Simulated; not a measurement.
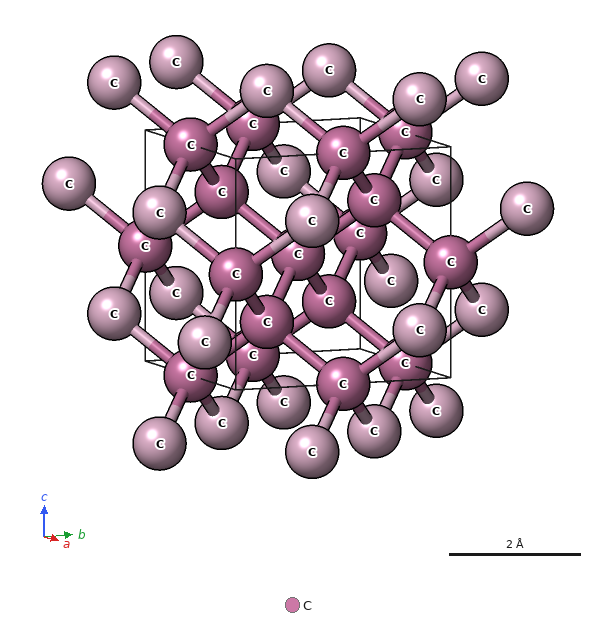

*The input geometry (ball-and-stick view of the cell 4 times as large as that of the calculation, set on its symmetry axes, seen slightly off an axis; neighbours outside the cell are drawn fainter).*

Near neighbours in the crystal (not all of them lie inside the picture): C has 4 C at 1.55 Å.

**Run report: C, single-point calculation**

The run: single-point calculation of C (Fd-3m, 2 atoms in the cell). Method and program: DFT PBE, spin-orbit coupling, plane waves, PAW.

The structure was built on a prototype by a generator; it need not be a known phase. It belongs to a series of runs on one base structure; here: volume 5.695 Å³/atom.

## Input
```yaml
crystal:
  lattice:
    - [0.0, 1.7857979442, 1.7857979442]
    - [1.7857979442, 0.0, 1.7857979442]
    - [1.7857979442, 1.7857979442, 0.0]
  atoms:
    - { symbol: C, position: [0.75, 0.75, 0.75] }
    - { symbol: C, position: [0.5, 0.5, 0.5] }
basis:
  ecutwfc: 420
  ecutrho_ratio: 4
kpoints:
  mp_grid: { grid: [12, 12, 12] }
hamiltonian:
  xc: pbe
scf:
  occupations: { method: gaussian, width: 0.05 }
output:
  forces: true
  stress: true
  eigenvalues: true
  populations: true
magnetization:
  noncollinear: true
  spin_orbit: true
```

Hardware: 4 threads of an Arm (aarch64) CPU, shared host.

## Log
```
Engine: dft, aarch64-unknown-linux-gnu
Pseudopotentials: kind: paw_fr
Pseudopotential: C, paw_fr, valence charge 4, recommended cutoff 420 eV (normal), C.paw#standard-fr
Functional definition: PBE
  parameter kappa = 0.804
  parameter beta = 0.06672455060314922
  exchange = pbe_x(kappa = kappa, mu = beta*pi^2/3)
  correlation = pbe_c(beta = beta)
non-collinear run that drives no moment, with spin-orbit: no starting moment large enough to seed its density (crystal.atoms[].spin), no starting occupations that ask for one, no magnetisation constraint and no magnetic field, so the semilocal B_xc is pinned to zero
Crystal: 2 atoms, lattice volume = 11.390 Å³
Basis set: ecut = 420 eV, 229 PW (Γ), exchange–correlation on 36×36×36 points (8 copies of the dense FFT grid, shifted against one another)
Bands: 16, of which v1, the nominal top of the filled ones, is band 8 counted from 1 (7 counted from 0)
Symmetry: 48 space group operations + 48 with time reversal
Magnetic group: BNS 227.129 (UNI 1631), of the structure as read, at distance tolerance 2.2e-5 Å
k-points: 72 of 1728
Projection manifold: j_resolved (fully-relativistic pseudo-atomic orbitals)
Non-local potential: C, projectors of the file, l = 0: 2, l = 1: 4, l = 2: 2
PAW form: soft (Blöchl's): semilocal exchange-correlation on the pseudo side does not see the compensation charge
PAW one-centre angular grid: C, 110 points (default); XC on 64 Gauss nodes
Initial density: superposition of atomic densities (chi_scale 0.1, normalization cell)
Initial wavefunctions: pseudopotential atomic-orbital guess
Functional: x = pbe(κ = 0.804, μ = 0.2195149727645171), c = pbe(β = 0.06672455060314922)
SCF iter   1: F=—  HF=-502.120257 eV  |F-HF|=—  |Δ(HF+E_count)|=         —  Δρ=1.40e-1  dr2=1.58e0  dr2_m=0.00e0 (ungated)  ethr=3.10e-3  |M|=0.00e0 ∫|m|=0.00e0 μB  |m|>n=0.0e0 m-floor=0.0e0 τ_xc=0.0e0  β_m=0.30  ⟨swp⟩=5.3  Hψ=3312  notcnv=0
preconditioner: auto → none  [insulator: Δε(μ)=4.761 eV  Ē_g=19.567 eV  σ=0.050 eV  W_gap=1.00  n_scr=0 (ndim 8)  ℏωp=31.1 eV  f_vac=0.000  D(μ)=0.00/eV (n_scr^D=0)  ε∞_Penn≈3.5]
SCF iter   2: F=—  HF=-501.778689 eV  |F-HF|=—  |Δ(HF+E_count)|=   3.42e-1  Δρ=8.86e-2  dr2=6.12e-1  dr2_m=0.00e0 (ungated)  ethr=3.10e-3  |M|=0.00e0 ∫|m|=0.00e0 μB  |m|>n=0.0e0 m-floor=0.0e0 τ_xc=0.0e0  β_m=0.55  ⟨swp⟩=3.0  Hψ=1282  notcnv=0  defer=212
SCF iter   3: F=—  HF=-501.615476 eV  |F-HF|=—  |Δ(HF+E_count)|=   1.63e-1  Δρ=7.40e-3  dr2=1.90e-3  dr2_m=0.00e0 (ungated)  ethr=3.10e-3  |M|=0.00e0 ∫|m|=0.00e0 μB  |m|>n=0.0e0 m-floor=0.0e0 τ_xc=0.0e0  β_m=0.72  ⟨swp⟩=2.0  Hψ=942  notcnv=0  defer=212
SCF iter   4: F=—  HF=-501.616652 eV  |F-HF|=—  |Δ(HF+E_count)|=   1.18e-3  Δρ=7.02e-4  dr2=1.81e-5  dr2_m=0.00e0 (ungated)  ethr=2.37e-5  |M|=0.00e0 ∫|m|=0.00e0 μB  |m|>n=0.0e0 m-floor=0.0e0 τ_xc=0.0e0  β_m=0.86  ⟨swp⟩=2.6  Hψ=774  notcnv=0  defer=210
SCF iter   5: F=—  HF=-501.616670 eV  |F-HF|=—  |Δ(HF+E_count)|=   1.76e-5  Δρ=4.18e-5  dr2=4.60e-8  dr2_m=0.00e0 (ungated)  ethr=1.25e-9  |M|=0.00e0 ∫|m|=0.00e0 μB  |m|>n=0.0e0 m-floor=0.0e0 τ_xc=0.0e0  β_m=0.93  ⟨swp⟩=8.2  Hψ=3491  notcnv=0
SCF iter   6: F=-501.616670 eV  HF=-501.616670 eV  |F-HF|=3.24e-11  |Δ(HF+E_count)|=   1.07e-7  Δρ=3.41e-6  dr2=4.76e-10  dr2_m=0.00e0 (ungated)  ethr=5.74e-10  |M|=0.00e0 ∫|m|=0.00e0 μB  |m|>n=0.0e0 m-floor=0.0e0 τ_xc=0.0e0  ⟨swp⟩=2.0  Hψ=1845  notcnv=0
SCF 1 converged in 6 iterations: F = -501.616670 eV  dr2 = 4.76e-10
  greatest PAW one-centre occupation: 0.643 electrons in one spin orbital (limit 2), on the C atom at site 1 (counted from 0), in its partial waves of l = 0
SCF converged after 6 iterations
Magnetization: |M| = 0.0000 μB,  M = (+0.0000, +0.0000, +0.0000) μB
Absolute magnetization: 0.0000 μB (∫|m|)
  site 0: m = (+0.0000, +0.0000, +0.0000) μB, |m| = 0.0000 μB  (R = 0.64 Å)
  site 1: m = (+0.0000, +0.0000, +0.0000) μB, |m| = 0.0000 μB  (R = 0.64 Å)
Free energy (F): -501.616670 eV
Harris-Foulkes:  -501.616670 eV  (|F-HF|=3.24e-11)
Internal energy: -501.616670 eV  (E = F + TS)
E sigma→0 (E₀):  -501.616670 eV
Fermi energy:    15.320317 eV
--- Per-component energies (eV) ---
  E_band       = 34.318800
  E_kinetic    = 184.255153
  E_local      = -122.698514  (includes V_loc(G=0)·N_el)
  E_nonlocal   = 53.269716
  E_hartree    = 26.825644
  E_xc         = -97.358427
  E_vxc        = -120.861128  (∫ρ·V_xc dr)
  E_paw        = -198.421980  (= ΣΔE_a)
  E_vpaw       = -13.297655  (= ΣTr[D̂ρ^β])
  E_aug_tail   = 0.000018  (compensation charges beyond the density's cutoff)
  E_ewald      = -347.488280
  E_smearing   = -0.000000  (= −TS)
  E_closure    = 0.000000  (closes the sum)
  Σ components = -501.616670   (vs F -501.616670, Δ=0.00e0)
--- Forces (eV/Å), atoms counted from 1 ---
  atom   1  C      0.00000000    -0.00000000    -0.00000000
  atom   2  C      0.00000000     0.00000000    -0.00000000
  max |Σ_I F_I| component: 9.25e-17 eV/Å
--- Stress (GPa, compression-positive) ---
       -0.000287       0.000000      -0.000000
        0.000000      -0.000287      -0.000000
       -0.000000       0.000000      -0.000287
  P = ⅓ Tr σ = -0.0003 GPa (-0.003 kbar)
--- Band table (eV; the first three rows and the last of 72) ---
  k-point 0: bands = ["-8.1813", "-8.1813", "13.2342", "13.2342", "13.2475", "13.2475", "13.2475", "13.2475", "18.8176", "18.8176", "18.8295", "18.8295", "18.8295", "18.8295", "26.4280", "26.4280"]
  k-point 1: bands = ["-7.9896", "-7.9896", "12.0192", "12.0192", "12.9164", "12.9164", "12.9251", "12.9251", "19.2422", "19.2422", "19.2504", "19.2504", "19.5353", "19.5353", "26.5977", "26.5977"]
  k-point 2: bands = ["-7.4169", "-7.4169", "9.4959", "9.4959", "12.2169", "12.2169", "12.2254", "12.2254", "20.1566", "20.1566", "20.1651", "20.1651", "20.6089", "20.6089", "27.0875", "27.0875"]
  k-point 71: bands = ["1.2873", "1.2873", "1.2892", "1.2892", "4.9494", "4.9494", "4.9524", "4.9524", "23.8476", "23.8476", "23.8476", "23.8476", "25.4905", "25.4905", "25.4974", "25.4974"]
--- Löwdin populations: 2 sites ---
  site symbol       q [e]
     0      C      3.9860
     1      C      3.9860
  spilling = 0.003488 (of n_electrons = 8.000000)
```

## File populations.tsv
```
# site	symbol	l	j	q
# orbitals = lowdin
# n_electrons = 8.000000
# spilling = 0.003488
0	C	0_2S	0.5	0.947588
0	C	1_2P	0.5	1.013237
0	C	1_2P	1.5	2.025223
1	C	0_2S	0.5	0.947588
1	C	1_2P	0.5	1.013237
1	C	1_2P	1.5	2.025223
```

## Results in brief

```csv
quantity,value
outcome,converged
space group (tolerance 0.01 Å),Fd-3m (227)
electrons treated,8
free energy,−501.6167 eV
Fermi energy,15.320 eV
gap on the k-point mesh,4.15 eV
net moment of the cell,0.00 μB
integrated absolute moment,0.00 μB
pressure,0.00 GPa
largest force (length of the vector),under 0.001 eV/Å
wall time,1.6 s (CPU time 4.2 s)
peak memory,0.3 GiB
```
